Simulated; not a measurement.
**Geometry relaxation of C$_{4}$H$_{13}$GeN (charge +1) (part 2 of 3)**

Continued. System: C$_{4}$H$_{13}$GeN (GeH2Me(NMeEt)), charge +1, multiplicity 2. Method: UKS B3LYP-D4/def2-SVP. The geometry: B3LYP-D4/def2-SVP start.

Geometry of the input (Å):
```
Ge 0.7140  1.2916  0.2597
H  1.3092  1.0363  1.6767
H  1.8784  1.4978  -0.7346
C  -0.4701  2.8525  0.3373
H  -1.2262  2.7375  1.1284
H  -0.9817  2.9853  -0.6277
H  0.1183  3.7571  0.5551
N  -0.2485  -0.1452  -0.4054
C  -1.5328  -0.4679  0.1817
C  0.4704  -1.2730  -0.9774
C  1.0394  -2.2846  0.0260
H  -2.1580  -1.0212  -0.5453
H  -1.4818  -1.0890  1.1020
H  -2.0822  0.4510  0.4421
H  -0.2109  -1.8012  -1.6741
H  1.2943  -0.8816  -1.5997
H  1.5552  -3.1077  -0.4959
H  1.7661  -1.8064  0.7034
H  0.2467  -2.7312  0.6478
```

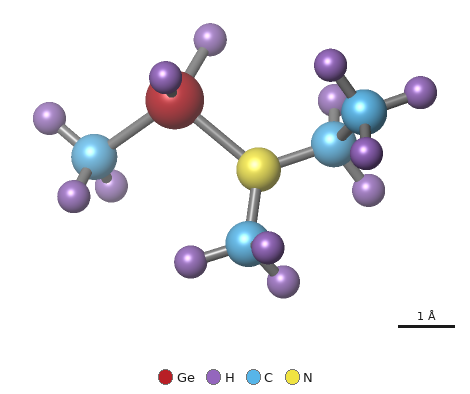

The geometry at step 8 of the log (ball-and-stick view, seen at a tilt).

### Trajectory as extended XYZ, continued
```
19
Properties=species:S:1:pos:R:3:forces:R:3 step=2 energy=-62351.74140
Ge    0.7577    1.3905    0.2533    0.4963   0.5945   0.6177
H     1.2591    0.9224    1.6568   -0.0508   0.1864  -0.2902
H     1.8908    1.4622   -0.7882   -0.1580  -0.0269   0.0866
C    -0.5067    2.8782    0.3144    0.0661  -0.1567  -0.0348
H    -1.2486    2.7552    1.1177    0.0699  -0.0356  -0.0042
H    -1.0191    3.0153   -0.6491    0.0522  -0.0036  -0.0095
H     0.0933    3.7751    0.5296   -0.0337   0.0703  -0.0088
N    -0.1811   -0.2071   -0.2364   -0.8461  -0.8144  -0.5248
C    -1.5504   -0.4483    0.1988    0.1206   0.0386  -0.1561
C     0.4890   -1.2843   -0.9632   -0.2076   0.2061   0.0168
C     1.0595   -2.3129    0.0293    0.1738  -0.2167   0.0558
H    -2.1198   -0.9918   -0.5798    0.1561   0.0647   0.0942
H    -1.5458   -1.0881    1.1065    0.0554   0.0456  -0.0468
H    -2.0662    0.4925    0.4436    0.1156  -0.0602   0.0148
H    -0.2414   -1.7661   -1.6427    0.0833   0.0769   0.1573
H     1.2976   -0.8514   -1.5754   -0.0520  -0.0116   0.1067
H     1.5579   -3.1029   -0.5555   -0.0155   0.0335   0.0638
H     1.8040   -1.8575    0.7021   -0.0402  -0.0212  -0.0704
H     0.2702   -2.7809    0.6381    0.0144   0.0306  -0.0681
19
Properties=species:S:1:pos:R:3:forces:R:3 step=3 energy=-62351.78904
Ge    0.7702    1.4073    0.2830    0.1738   0.2084   0.2155
H     1.2825    0.9674    1.6743   -0.0494   0.0300  -0.1225
H     1.8854    1.4690   -0.7675   -0.0487  -0.0329   0.0004
C    -0.4961    2.8853    0.3151    0.0120  -0.1185  -0.0297
H    -1.2404    2.7523    1.1134    0.0136   0.0120  -0.0046
H    -0.9986    3.0010   -0.6564    0.0214   0.0043   0.0098
H     0.0810    3.7993    0.5255   -0.0158   0.0113  -0.0039
N    -0.2023   -0.2108   -0.2586   -0.2803  -0.3503  -0.0707
C    -1.5590   -0.4550    0.1910    0.1565   0.0835  -0.1426
C     0.4771   -1.2912   -0.9647   -0.1409   0.2090  -0.0153
C     1.0592   -2.3204    0.0251    0.0720  -0.0860   0.0588
H    -2.1302   -0.9981   -0.5819    0.0381   0.0216   0.0486
H    -1.5325   -1.0968    1.0958    0.0149   0.0065  -0.0096
H    -2.0665    0.4844    0.4503    0.0323  -0.0360   0.0058
H    -0.2487   -1.7793   -1.6390    0.0362   0.0164   0.0584
H     1.2844   -0.8554   -1.5734   -0.0153  -0.0079   0.0361
H     1.5646   -3.1054   -0.5581   -0.0115   0.0277   0.0128
H     1.7990   -1.8595    0.6971   -0.0151  -0.0089  -0.0236
H     0.2710   -2.7941    0.6290    0.0061   0.0099  -0.0237
19
Properties=species:S:1:pos:R:3:forces:R:3 step=4 energy=-62351.79225
Ge    0.7786    1.3905    0.3148    0.0042  -0.1060  -0.1599
H     1.2655    0.9491    1.6954    0.0385  -0.0272   0.1233
H     1.8922    1.4255   -0.7399   -0.0476  -0.0259   0.0285
C    -0.4845    2.8561    0.3002   -0.0583   0.0798   0.0221
H    -1.2311    2.7505    1.1002   -0.0003   0.0000  -0.0069
H    -0.9834    2.9500   -0.6749    0.0077  -0.0228  -0.0110
H     0.0857    3.7796    0.4859    0.0008   0.0240   0.0039
N    -0.2309   -0.2349   -0.2465    0.2019   0.3709   0.0582
C    -1.5874   -0.4315    0.1848   -0.0938  -0.1107   0.1218
C     0.4579   -1.2892   -0.9568   -0.0758  -0.1479  -0.0066
C     1.0995   -2.2982    0.0252    0.0138  -0.0427   0.0261
H    -2.1997   -0.8687   -0.6232    0.0355  -0.0237   0.0122
H    -1.6006   -1.1526    1.0346    0.0055   0.0443  -0.1389
H    -2.0400    0.5071    0.5373    0.0619  -0.0709  -0.0613
H    -0.2577   -1.8138   -1.6084   -0.0552  -0.0184  -0.0184
H     1.2440   -0.8420   -1.5843   -0.0298   0.0434   0.0225
H     1.6161   -3.0670   -0.5677   -0.0010   0.0084  -0.0119
H     1.8391   -1.8155    0.6809   -0.0149   0.0135  -0.0090
H     0.3368   -2.7949    0.6424    0.0068   0.0119   0.0054
19
Properties=species:S:1:pos:R:3:forces:R:3 step=5 energy=-62351.79907
Ge    0.7829    1.3990    0.3174    0.0011  -0.0270  -0.0250
H     1.2761    0.9591    1.7037    0.0029  -0.0008   0.0172
H     1.8875    1.4275   -0.7425    0.0053  -0.0028   0.0047
C    -0.4870    2.8650    0.3042    0.0023   0.0275   0.0041
H    -1.2381    2.7519    1.0987   -0.0011  -0.0016   0.0004
H    -0.9792    2.9536   -0.6748    0.0034  -0.0070  -0.0045
H     0.0771    3.7920    0.4946   -0.0100  -0.0016  -0.0020
N    -0.2182   -0.2199   -0.2456    0.0375   0.0592   0.0268
C    -1.5730   -0.4402    0.1845   -0.0433   0.0023  -0.0065
C     0.4561   -1.2863   -0.9567   -0.0370  -0.0258  -0.0265
C     1.0850   -2.3042    0.0235    0.0179  -0.0139   0.0055
H    -2.1637   -0.9183   -0.6159    0.0144   0.0063   0.0202
H    -1.5696   -1.1383    1.0478   -0.0056  -0.0071  -0.0126
H    -2.0485    0.4961    0.5037   -0.0004  -0.0225  -0.0029
H    -0.2718   -1.7967   -1.6087    0.0035   0.0016   0.0088
H     1.2443   -0.8426   -1.5829    0.0081  -0.0006  -0.0047
H     1.5932   -3.0774   -0.5709    0.0004   0.0042  -0.0060
H     1.8290   -1.8278    0.6781    0.0015   0.0044   0.0014
H     0.3180   -2.7924    0.6418   -0.0010   0.0051   0.0017
19
Properties=species:S:1:pos:R:3:forces:R:3 step=6 energy=-62351.80108
Ge    0.7820    1.3947    0.3309   -0.0055   0.0082   0.0054
H     1.2530    0.9653    1.7287   -0.0009  -0.0007   0.0104
H     1.9016    1.4090   -0.7130    0.0062  -0.0061   0.0010
C    -0.4807    2.8681    0.2873    0.0101   0.0188   0.0008
H    -1.2511    2.7588    1.0638    0.0008  -0.0034  -0.0068
H    -0.9484    2.9551   -0.7039   -0.0031  -0.0042   0.0014
H     0.0804    3.7947    0.4894   -0.0045  -0.0140  -0.0041
N    -0.2219   -0.2198   -0.2316   -0.0038  -0.0135  -0.0039
C    -1.5784   -0.4445    0.1948    0.0127   0.0007   0.0271
C     0.4453   -1.2845   -0.9538   -0.0017  -0.0087   0.0017
C     1.0972   -2.2990    0.0163   -0.0049   0.0023  -0.0106
H    -2.1755   -0.8813   -0.6238    0.0056   0.0033   0.0055
H    -1.5800   -1.1806    1.0260    0.0012  -0.0107  -0.0252
H    -2.0437    0.4797    0.5568   -0.0168   0.0205  -0.0004
H    -0.2911   -1.7984   -1.5920   -0.0047  -0.0097  -0.0028
H     1.2210   -0.8384   -1.5941    0.0042   0.0045  -0.0007
H     1.6009   -3.0680   -0.5874   -0.0036   0.0032  -0.0003
H     1.8482   -1.8195    0.6606    0.0005   0.0096  -0.0026
H     0.3412   -2.7912    0.6450    0.0082   0.0000   0.0043
19
Properties=species:S:1:pos:R:3:forces:R:3 step=7 energy=-62351.79537 accepted=F
Ge    0.7766    1.3737    0.3838   -0.0177   0.0593   0.0214
H     1.1656    0.9763    1.8192   -0.0204   0.0149  -0.0455
H     1.9466    1.3307   -0.6073   -0.0309   0.0054   0.0427
C    -0.4584    2.8711    0.2300   -0.0587  -0.0167  -0.0226
H    -1.2874    2.7838    0.9526    0.0947  -0.0030  -0.0979
H    -0.8524    2.9478   -0.7976    0.0336  -0.0149   0.1239
H     0.0990    3.7938    0.4598   -0.0013  -0.0312  -0.0091
N    -0.2400   -0.2255   -0.1895   -0.0390  -0.1166  -0.0503
C    -1.5997   -0.4520    0.2271   -0.2670  -0.1533   0.2550
C     0.4061   -1.2807   -0.9464    0.1157  -0.0379   0.0474
C     1.1453   -2.2726   -0.0069   -0.0898   0.0651  -0.0465
H    -2.2282   -0.7286   -0.6571    0.2188   0.1310   0.3933
H    -1.6255   -1.3306    0.9348   -0.0173   0.4332  -0.3959
H    -2.0191    0.4340    0.7467    0.1111  -0.3524  -0.2288
H    -0.3551   -1.8179   -1.5348    0.0281  -0.0004   0.0100
H     1.1357   -0.8230   -1.6366   -0.0662  -0.0162   0.0584
H     1.6345   -3.0299   -0.6378   -0.0211   0.0032   0.0221
H     1.9207   -1.7712    0.5931   -0.0430   0.0040  -0.0380
H     0.4358   -2.7794    0.6669    0.0703   0.0266  -0.0395
19
Properties=species:S:1:pos:R:3:forces:R:3 step=8 energy=-62351.79603 accepted=F
Ge    0.7875    1.3864    0.3520   -0.0138  -0.1066  -0.0244
H     1.1942    0.9404    1.7655   -0.0003   0.0312   0.0102
H     1.9463    1.3505   -0.6477   -0.0008   0.0426  -0.0081
C    -0.4645    2.8660    0.2695   -0.0424  -0.0976   0.0138
H    -1.2167    2.7640    1.0646   -0.0092   0.0491   0.0022
H    -0.9587    2.9202   -0.7111    0.0389   0.0051  -0.0103
H     0.0987    3.7939    0.4370    0.0182   0.0933   0.0090
N    -0.2331   -0.2094   -0.2360   -0.0171  -0.0162   0.0565
C    -1.5834   -0.4425    0.2037   -0.1015  -0.1109  -0.3206
C     0.4221   -1.2808   -0.9608    0.0139   0.0570   0.0737
C     1.1035   -2.2688    0.0100    0.1345   0.0252   0.0353
H    -2.1812   -0.8429   -0.6383    0.0135   0.0417   0.1041
H    -1.5770   -1.2289    0.9822   -0.0227  -0.0254   0.0906
H    -2.0623    0.4593    0.6001    0.0731   0.0611   0.0680
H    -0.3192   -1.8107   -1.5766   -0.0503   0.0072  -0.0495
H     1.1909   -0.8393   -1.6121   -0.0300   0.0100  -0.0575
H     1.6038   -3.0369   -0.5962    0.0273  -0.0312   0.0139
H     1.8640   -1.7548    0.6166    0.0193  -0.0652   0.0187
H     0.3853   -2.7656    0.6776   -0.0505   0.0298  -0.0256
19
Properties=species:S:1:pos:R:3:forces:R:3 step=9 energy=-62351.80340
Ge    0.7800    1.3862    0.3472    0.0074   0.0083   0.0070
H     1.2219    0.9655    1.7576   -0.0065  -0.0063  -0.0003
H     1.9196    1.3849   -0.6756   -0.0021  -0.0074   0.0032
C    -0.4721    2.8681    0.2743   -0.0001  -0.0156  -0.0012
H    -1.2491    2.7676    1.0449   -0.0088   0.0049   0.0026
H    -0.9323    2.9451   -0.7209   -0.0025   0.0027  -0.0120
H     0.0906    3.7938    0.4718    0.0076   0.0014  -0.0011
N    -0.2291   -0.2223   -0.2248    0.0093   0.0041   0.0039
C    -1.5856   -0.4452    0.2012    0.0027   0.0079  -0.0086
C     0.4321   -1.2855   -0.9548    0.0023  -0.0114   0.0097
C     1.1108   -2.2879    0.0093    0.0063   0.0143  -0.0065
H    -2.1878   -0.8472   -0.6309   -0.0155  -0.0009  -0.0136
H    -1.5926   -1.2135    1.0008   -0.0030  -0.0190   0.0115
H    -2.0435    0.4705    0.5936    0.0042   0.0113   0.0114
H    -0.3105   -1.8089   -1.5781    0.0019   0.0019   0.0030
H     1.1951   -0.8364   -1.6087   -0.0075   0.0040  -0.0064
H     1.6096   -3.0561   -0.5992    0.0013  -0.0025   0.0004
H     1.8698   -1.7959    0.6348    0.0023  -0.0014  -0.0027
H     0.3731   -2.7826    0.6574    0.0008   0.0036   0.0000
19
Properties=species:S:1:pos:R:3:forces:R:3 step=10 energy=-62351.80791
Ge    0.7759    1.3689    0.3830   -0.0051  -0.0275  -0.0040
H     1.1527    0.9514    1.8152   -0.0050   0.0253  -0.0338
H     1.9501    1.3281   -0.6026   -0.0262   0.0127   0.0388
C    -0.4577    2.8646    0.2432    0.0019  -0.0293   0.0101
H    -1.2589    2.7848    0.9924    0.0156   0.0074  -0.0165
H    -0.8887    2.9286   -0.7666    0.0184  -0.0046   0.0076
H     0.1097    3.7870    0.4420    0.0019   0.0109  -0.0017
N    -0.2424   -0.2276   -0.2051    0.0042   0.0082  -0.0092
C    -1.6008   -0.4440    0.2167   -0.0950  -0.0849   0.0199
C     0.4073   -1.2851   -0.9534    0.0351  -0.0356   0.0345
C     1.1450   -2.2640   -0.0054   -0.0220   0.0368  -0.0005
H    -2.2210   -0.7586   -0.6468    0.0573   0.0508   0.1086
H    -1.6251   -1.2857    0.9463   -0.0163   0.1244  -0.0984
H    -2.0313    0.4525    0.6867    0.0476  -0.1047  -0.0327
H    -0.3490   -1.8282   -1.5434    0.0223   0.0116   0.0158
H     1.1382   -0.8276   -1.6400   -0.0384  -0.0092   0.0148
H     1.6306   -3.0318   -0.6253   -0.0014  -0.0023   0.0067
H     1.9226   -1.7513    0.5818   -0.0276  -0.0172  -0.0264
H     0.4429   -2.7619    0.6814    0.0326   0.0272  -0.0337
19
Properties=species:S:1:pos:R:3:forces:R:3 step=11 energy=-62351.80630 accepted=F
Ge    0.7657    1.3488    0.4206    0.0502   0.0459   0.0313
H     1.0842    0.9597    1.8788   -0.0426   0.0141  -0.0966
H     1.9886    1.2799   -0.5082   -0.0946  -0.0033   0.0483
C    -0.4357    2.8676    0.2077   -0.0438  -0.1103  -0.0083
H    -1.2662    2.8100    0.9286    0.0443   0.0147  -0.0521
H    -0.8286    2.9178   -0.8197    0.0309  -0.0017   0.0538
H     0.1371    3.7847    0.4116    0.0228   0.0171   0.0050
N    -0.2611   -0.2345   -0.1848    0.0062  -0.0365   0.0045
C    -1.6199   -0.4546    0.2352   -0.2325  -0.1982   0.0540
C     0.3772   -1.2865   -0.9523    0.0936  -0.0362   0.0731
C     1.1773   -2.2390   -0.0238   -0.0417   0.0778   0.0127
H    -2.2552   -0.6729   -0.6578    0.1689   0.0932   0.3212
H    -1.6578   -1.3720    0.8819   -0.0258   0.3754  -0.2423
H    -2.0267    0.4095    0.7923    0.1052  -0.2573  -0.1417
H    -0.3917   -1.8505   -1.5056    0.0446   0.0248   0.0210
H     1.0730   -0.8204   -1.6719   -0.0730  -0.0270   0.0397
H     1.6493   -3.0049   -0.6566   -0.0043  -0.0071   0.0175
H     1.9728   -1.7017    0.5192   -0.0721  -0.0489  -0.0504
H     0.5177   -2.7407    0.7046    0.0640   0.0635  -0.0906
19
Properties=species:S:1:pos:R:3:forces:R:3 step=12 energy=-62351.81210
Ge    0.7683    1.3581    0.4035    0.0122   0.0096   0.0098
H     1.1158    0.9558    1.8473   -0.0172   0.0104  -0.0352
H     1.9643    1.3042   -0.5543   -0.0284   0.0012   0.0252
C    -0.4458    2.8665    0.2253   -0.0061  -0.0488  -0.0038
H    -1.2664    2.7989    0.9544    0.0114   0.0080  -0.0185
H    -0.8499    2.9269   -0.7959    0.0124   0.0002   0.0149
H     0.1256    3.7846    0.4321    0.0085   0.0084   0.0012
N    -0.2523   -0.2323   -0.1934    0.0060  -0.0162  -0.0045
C    -1.6109   -0.4515    0.2273   -0.0498  -0.0475   0.0081
C     0.3935   -1.2852   -0.9523    0.0275  -0.0284   0.0474
C     1.1617   -2.2523   -0.0172   -0.0163   0.0511  -0.0210
H    -2.2363   -0.7272   -0.6441    0.0312   0.0345   0.0690
H    -1.6418   -1.3174    0.9240   -0.0081   0.0699  -0.0587
H    -2.0309    0.4298    0.7307    0.0275  -0.0539  -0.0188
H    -0.3680   -1.8380   -1.5249    0.0088   0.0055   0.0039
H     1.1047   -0.8215   -1.6547   -0.0227  -0.0003   0.0037
H     1.6398   -3.0189   -0.6442   -0.0005  -0.0043   0.0055
H     1.9477   -1.7290    0.5480   -0.0104  -0.0132  -0.0110
H     0.4810   -2.7516    0.6884    0.0140   0.0137  -0.0174
19
Properties=species:S:1:pos:R:3:forces:R:3 step=13 energy=-62351.81660
Ge    0.7626    1.3457    0.4304   -0.0293  -0.0151   0.0071
H     1.0548    0.9478    1.8874    0.0056   0.0285  -0.0338
H     1.9793    1.2643   -0.4982   -0.0135   0.0139   0.0357
C    -0.4336    2.8618    0.1996    0.0112  -0.0259  -0.0019
H    -1.2801    2.8080    0.9000    0.0240   0.0024  -0.0221
H    -0.8011    2.9184   -0.8358    0.0162  -0.0043   0.0222
H     0.1404    3.7755    0.4192   -0.0064   0.0097   0.0001
N    -0.2609   -0.2374   -0.1753   -0.0133  -0.0275  -0.0245
C    -1.6206   -0.4541    0.2439   -0.0331  -0.0286   0.0226
C     0.3778   -1.2837   -0.9494    0.0219  -0.0123   0.0408
C     1.1854   -2.2343   -0.0325   -0.0192   0.0335  -0.0146
H    -2.2563   -0.6675   -0.6378    0.0285   0.0267   0.0613
H    -1.6649   -1.3566    0.8901   -0.0087   0.0604  -0.0518
H    -2.0204    0.4068    0.7969    0.0231  -0.0579  -0.0277
H    -0.3913   -1.8481   -1.4999    0.0141   0.0031   0.0061
H     1.0624   -0.8109   -1.6728   -0.0232  -0.0055   0.0081
H     1.6515   -3.0015   -0.6678   -0.0001  -0.0035   0.0066
H     1.9838   -1.6998    0.5045   -0.0174  -0.0112  -0.0146
H     0.5313   -2.7343    0.6977    0.0195   0.0137  -0.0195
```

Cost: the B3LYP-D4/def2-SVP relaxation behind this (19 atoms in its input) took 1.9 min of wall time on 4 threads of Arm Neoverse V2. Launch command: `dft run in.yaml --threads 4 --pin off --events-out ev --progress --plain --max-ram 8704MiB`. The host was shared with other jobs. The program was a development build.
